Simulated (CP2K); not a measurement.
**C3H4OSi (SMILES O=CC#C[SiH3]) at 3 levels**

We compute a comparison of 3 runs (AM1, GFN2-xTB, IPEA1-xTB) of C3H4OSi. 

Program for the calculation: CP2K 2026.2.

2 further runs of the same task are left out: 2 set aside as unsound or not needed.

### 1 The structure to begin with

C3H4OSi has 9 atoms, charge 0, and is taken as a singlet. SMILES: `O=CC#C[SiH3]`. The coordinates come from a GFN2-xTB relaxation.

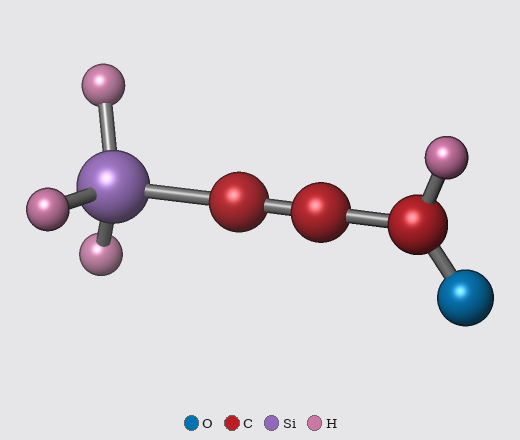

Viewed from a chosen angle; oxygen blue, carbon red, silicon purple, hydrogen pink.

### 2 Energy and gradient at AM1 (run 1)

Input file calc.py:

```python
import numpy as np
from ase import Atoms
from ase.calculators.cp2k import CP2K

atoms = Atoms(['O', 'C', 'C', 'C', 'Si', 'H', 'H', 'H', 'H'],
              positions=[(3.294500, 0.383470, 0.040330),
                         (2.280410, 0.847760, -0.409510),
                         (0.960580, 0.359370, -0.169700),
                         (-0.157070, -0.060270, 0.028790),
                         (-1.867720, -0.706860, 0.342360),
                         (2.288030, 1.733740, -1.078320),
                         (-1.752600, -2.136820, 0.624020),
                         (-2.653960, -0.456330, -0.866360),
                         (-2.392170, 0.035930, 1.488380)])
atoms.set_cell([17.9, 15.9, 14.6])
atoms.center()
inp = """
&FORCE_EVAL
  METHOD Quickstep
  &DFT
    CHARGE 0
    MULTIPLICITY 1
    &QS
      METHOD AM1
      EPS_DEFAULT 1.0E-10
      &SE
        &COULOMB
          CUTOFF [angstrom] 50
          RC_RANGE [angstrom] 0
        &END COULOMB
        &EXCHANGE
          CUTOFF [angstrom] 50
          RC_RANGE [angstrom] 0
        &END EXCHANGE
      &END SE
    &END QS
    &POISSON
      PERIODIC NONE
      POISSON_SOLVER ANALYTIC
    &END POISSON
    &SCF
      SCF_GUESS ATOMIC
      EPS_SCF 1.0E-06
      MAX_SCF 61
      ADDED_MOS 4
      &DIAGONALIZATION
        ALGORITHM STANDARD
      &END DIAGONALIZATION
      &MIXING
        METHOD DIRECT_P_MIXING
        ALPHA 0.05
      &END MIXING
    &END SCF
    &PRINT
      &MOMENTS
        PERIODIC F
        REFERENCE COM
        MAX_MOMENT 1
      &END MOMENTS
      &MO ON
        ENERGIES T
        OCCUPATION_NUMBERS T
        NDIGITS 6
        &EACH
          QS_SCF 0
        &END EACH
        ADD_LAST NUMERIC
      &END MO
      &HIRSHFELD OFF
      &END HIRSHFELD
    &END PRINT
  &END DFT
  &SUBSYS
  &END SUBSYS
&END FORCE_EVAL
"""
calculator = CP2K(command="cp2k.psmp -s", label="run", inp=inp, basis_set=None, basis_set_file=None, potential_file=None, pseudo_potential=None, xc=None, cutoff=None, max_scf=None, charge=None, uks=False,
            force_eval_method=None, print_level="LOW", poisson_solver=None, stress_tensor=False)
atoms.calc = calculator
e = atoms.get_potential_energy()
f = atoms.get_forces()
print(f"energy = {e:.6f} eV")
print("forces (eV/angstrom):")
for s, v in zip(atoms.get_chemical_symbols(), f):
    print(f"{s:2s} {v[0]:10.5f} {v[1]:10.5f} {v[2]:10.5f}")
```

The run is started by

```bash
OMP_NUM_THREADS=1 python calc.py
```

Log:

```text
energy = -841.168061 eV
forces (eV/angstrom):
O     2.69609   -1.37273    1.30041
C    -2.62673    1.25258   -1.18839
C    -0.93021   -0.56588    0.30235
C    -1.20832   -0.42491    0.19906
Si    2.24191    0.88947   -0.43061
H    -0.00655    0.30424   -0.23158
H    -0.09267    0.07629   -0.00268
H    -0.01785   -0.05706    0.12418
H    -0.05566   -0.10200   -0.07274
```

run.out:

```text
CP2K| version string:                                       CP2K version 2026.2
 CP2K| Input file name                                                   run.inp

[... 16 lines left out ...]
 *** WARNING in qs_kind_types.F:2264 :: Information provided in the input ***
[... 5 lines left out ...]
 *** WARNING in qs_kind_types.F:2264 :: Information provided in the input ***
[... 58 lines left out ...]
  Step     Update method      Time    Convergence         Total energy    Change
[... 26 lines left out ...]
  Total energy [eV]:                                         -841.16806097512426
[... 16 lines left out ...]
 SE_DIPOLE| Dipole type                                             non-periodic
[... 1 line left out ...]
 SE_DIPOLE| Moment [Debye]          2.77012558      -0.52982649       0.68061582
[... 25 lines left out ...]
 dbcsr_finalize                    1023 11.2    0.002    0.002    0.006    0.006
[... 2 lines left out ...]
 -------------------------------------------------------------------------------
```

It took 0.7 s on 1 thread of Arm Neoverse V2, shared host.

### 3 Energy and forces at GFN2-xTB (run 2)

Input file molecule.pdb:

```
HETATM    1 O    MOL A   1       3.294   0.383   0.040  1.00  0.00           O
HETATM    2 C    MOL A   1       2.280   0.848  -0.410  1.00  0.00           C
HETATM    3 C    MOL A   1       0.961   0.359  -0.170  1.00  0.00           C
HETATM    4 C    MOL A   1      -0.157  -0.060   0.029  1.00  0.00           C
HETATM    5 Si   MOL A   1      -1.868  -0.707   0.342  1.00  0.00          SI
HETATM    6 H    MOL A   1       2.288   1.734  -1.078  1.00  0.00           H
HETATM    7 H    MOL A   1      -1.753  -2.137   0.624  1.00  0.00           H
HETATM    8 H    MOL A   1      -2.654  -0.456  -0.866  1.00  0.00           H
HETATM    9 H    MOL A   1      -2.392   0.036   1.488  1.00  0.00           H
END
```

Input file molecule.inp:

```
&GLOBAL
    PROJECT molecule
    RUN_TYPE ENERGY_FORCE
    PRINT_LEVEL MEDIUM
&END GLOBAL

&FORCE_EVAL
    METHOD QS
    &DFT
        CHARGE 0
        MULTIPLICITY 1
        &QS
            METHOD XTB
            EPS_DEFAULT 1.0E-10
            &XTB
                GFN_TYPE TBLITE
                &TBLITE
                    METHOD GFN2
                &END TBLITE
                CHECK_ATOMIC_CHARGES F
            &END XTB
        &END QS
        &POISSON
            PERIODIC NONE
            POISSON_SOLVER ANALYTIC
        &END POISSON
        # SCF settings
        &SCF
            SCF_GUESS ATOMIC
            EPS_SCF 1.0E-07
            MAX_SCF 150
            ADDED_MOS 2
            &DIAGONALIZATION
                ALGORITHM STANDARD
            &END DIAGONALIZATION
            &MIXING
                METHOD DIRECT_P_MIXING
                ALPHA 0.4
            &END MIXING
            &SMEAR ON
                METHOD FERMI_DIRAC
                ELECTRONIC_TEMPERATURE [K] 300
            &END SMEAR
        &END SCF
        &PRINT
            &MOMENTS
                PERIODIC F
                REFERENCE COM
                MAX_MOMENT 1
            &END MOMENTS
            &MO ON
                ENERGIES T
                OCCUPATION_NUMBERS T
                NDIGITS 6
                &EACH
                    QS_SCF 0
                &END EACH
                ADD_LAST NUMERIC
            &END MO
            &HIRSHFELD OFF
            &END HIRSHFELD
        &END PRINT
    &END DFT
    # atoms, cell and kinds
    &SUBSYS
        &CELL
            ABC [angstrom] 15.9 13.9 12.6
            PERIODIC NONE
        &END CELL
        &TOPOLOGY
            COORD_FILE_NAME molecule.pdb
            COORD_FILE_FORMAT PDB
            CONN_FILE_FORMAT OFF
            &CENTER_COORDINATES
            &END CENTER_COORDINATES
        &END TOPOLOGY
    &END SUBSYS
    &PRINT
        &FORCES ON
        &END FORCES
    &END PRINT
&END FORCE_EVAL
```

The run is started by

```bash
OMP_NUM_THREADS=1 cp2k.psmp molecule.inp > molecule.out
```

Log:

```text
CP2K| version string:                                       CP2K version 2026.2
[...]
 GLOBAL| Method name                                                        CP2K
[...]
 GLOBAL| Run type                                                   ENERGY_FORCE
[...]
                             - Atoms:                                          9
[...]
                             - Spherical basis functions:                     29
[...]
 Number of electrons:                                                         26
[...]
  *** SCF run converged in    21 steps ***
[...]
  Fermi energy:                                                -0.33166261562469
[...]
 TB_DIPOLE| Moment [Debye]         -3.48274738       0.07945000      -0.41058655
 TB_DIPOLE| Derivative [a.u.]       0.00000000       0.00000000       0.00000000
[...]
 ENERGY| Total FORCE_EVAL ( QS ) energy [hartree]            -14.158054760829286
 FORCES| Atomic forces [hartree/bohr]
 FORCES|   Atom     x               y               z               |f|
 FORCES|      1  8.78412432E-05  8.87486854E-05 -8.08956570E-05   1.48783468E-04
 FORCES|      2  2.51379210E-04 -2.38103253E-04  3.85217786E-04   5.17955026E-04
 FORCES|      3 -3.85637714E-04 -2.61558381E-04 -5.75026356E-05   4.69505896E-04
 FORCES|      4 -1.09532055E-04 -2.13807909E-05  6.05503758E-05   1.26967545E-04
 FORCES|      5  2.81888799E-04 -8.51066388E-06  1.82528332E-04   3.35932014E-04
 FORCES|      6  1.69540506E-05  3.53996364E-04 -2.86596241E-04   4.55783140E-04
 FORCES|      7 -6.61960393E-05  2.62730659E-05 -1.16133627E-05   7.21599599E-05
 FORCES|      8 -8.28242470E-05  4.56265011E-05 -1.95624689E-04   2.17280125E-04
 FORCES|      9  6.12675354E-06  1.49084721E-05  3.93609255E-06   1.65919400E-05
 FORCES| Sum    -2.14333217E-16  1.28428830E-16  8.32531743E-17
 FORCES| Total atomic force                                       2.63370050E-16
[...]
```

Wall time 0.24 s (1 thread of Arm Neoverse V2, shared host).

### 4 A single-point energy at IPEA1-xTB (run 3)

Input file mol.inp:

```
&FORCE_EVAL
   METHOD QS
   &DFT
      CHARGE 0
      MULTIPLICITY 1
      &QS
         METHOD XTB
         EPS_DEFAULT 1.0E-10
         &XTB
            GFN_TYPE TBLITE
            &TBLITE
               METHOD IPEA1
            &END TBLITE
            CHECK_ATOMIC_CHARGES F
         &END XTB
      &END QS
      &POISSON
         PERIODIC NONE
         POISSON_SOLVER ANALYTIC
      &END POISSON
      ! self-consistent field
      &SCF
         SCF_GUESS ATOMIC
         EPS_SCF 1.0E-06
         MAX_SCF 59
         ADDED_MOS 8
         &DIAGONALIZATION
            ALGORITHM STANDARD
         &END DIAGONALIZATION
         &MIXING
            METHOD DIRECT_P_MIXING
            ALPHA 0.2
         &END MIXING
      &END SCF
      &PRINT
         &MOMENTS
            PERIODIC F
            REFERENCE COM
            MAX_MOMENT 1
         &END MOMENTS
         &MO ON
            ENERGIES T
            OCCUPATION_NUMBERS T
            NDIGITS 6
            &EACH
               QS_SCF 0
            &END EACH
            ADD_LAST NUMERIC
         &END MO
         &HIRSHFELD OFF
         &END HIRSHFELD
      &END PRINT
   &END DFT
   &SUBSYS
      &CELL
         ABC [angstrom] 15.9 13.9 12.6
         PERIODIC NONE
      &END CELL
      &COORD
         SCALED T
         O    0.68705849   0.54208705   0.48692857
         C    0.62327925   0.57548921   0.45122698
         C    0.54027107   0.54035324   0.47025952
         C    0.46997862   0.51016331   0.48601270
         Si   0.36239057   0.46364604   0.51089921
         H    0.62375849   0.63922878   0.39814683
         H    0.36963082   0.36077122   0.53325317
         H    0.31294151   0.48166978   0.41496905
         H    0.32940629   0.51708417   0.60185317
      &END COORD
   &END SUBSYS
&END FORCE_EVAL

&GLOBAL
   PROJECT mol
   RUN_TYPE ENERGY
   PRINT_LEVEL MEDIUM
&END GLOBAL
```

The run is started by

```bash
OMP_NUM_THREADS=1 cp2k.psmp -i mol.inp -o mol.out
```

Log:

```text
CP2K| version string:                                       CP2K version 2026.2
[...]
 GLOBAL| Method name                                                        CP2K
[...]
 GLOBAL| Run type                                                         ENERGY
[...]
                             - Atoms:                                          9
[...]
                             - Spherical basis functions:                     37
[...]
 Number of electrons:                                                         26
[...]
  *** SCF run converged in    19 steps ***
[...]
  Fermi energy:                                                -0.34893132517056
[...]
 TB_DIPOLE| Moment [Debye]         -1.56918166       0.79145247      -0.74674591
 TB_DIPOLE| Derivative [a.u.]       0.00000000       0.00000000       0.00000000
[...]
 ENERGY| Total FORCE_EVAL ( QS ) energy [hartree]            -15.973821384188682
[...]
```

Wall time 0.22 s (1 thread of Arm Neoverse V2, shared host).

### 5 Overview of the runs

```csv
run,level,SCF convergence threshold,iteration cap,energy (Eh),dipole moment (D),HOMO energy (eV),LUMO energy (eV),wall time
1,AM1,1e-06,61,-30.912359,2.90,-11.00,-0.04,0.7 s
2,GFN2-xTB,1e-07,150,-14.158055,3.51,-11.11,-8.13,0.24 s
3,IPEA1-xTB,1e-06,59,-15.973821,1.91,-12.26,-8.60,0.22 s
```

### 6 What came out

| quantity | value |
| --- | --- |
| run 3: total energy | -15.97382 Eh |
| run 3: dipole moment (from atomic charges alone) | 1.91 D |
| run 3: HOMO energy | -12.26 eV |
| run 3: LUMO energy | -8.60 eV |
| run 3: HOMO–LUMO gap | 3.66 eV |

What this shows: The dipole moment (its size) runs from 1.91 D (IPEA1-xTB) to 3.51 D (GFN2-xTB). Some of these are taken from atomic charges alone. The HOMO–LUMO gap runs from 2.98 eV (GFN2-xTB) to 10.96 eV (AM1). Force-field and semi-empirical energies have zeros of their own, so their totals don't compare. All runs together took 1.2 s, the longest 0.7 s.
